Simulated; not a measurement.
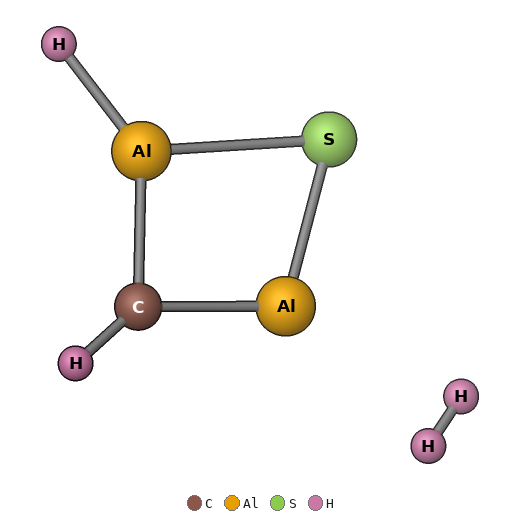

A ball-and-stick model of a molecule.

Computed geometry: PBE0-D4/def2-TZVP optimisation. No frequency run is at hand to confirm it as a minimum.

What does the picture show?

Formula CH₄Al₂S. Judged by distances it falls into 2 fragments: CH2Al2S, H2. This geometry has Cs symmetry. All atoms lie on one plane. Coordination, clear cases only: 1 Al trigonal planar; 1 S bent; 1 Al bent.

Cost: the PBE0-D4/def2-TZVP run behind this (8 atoms in its input) took 60 s (wall time) on 2 threads of Arm Neoverse V1. The host was shared, so the time is rough. The program was a development build.
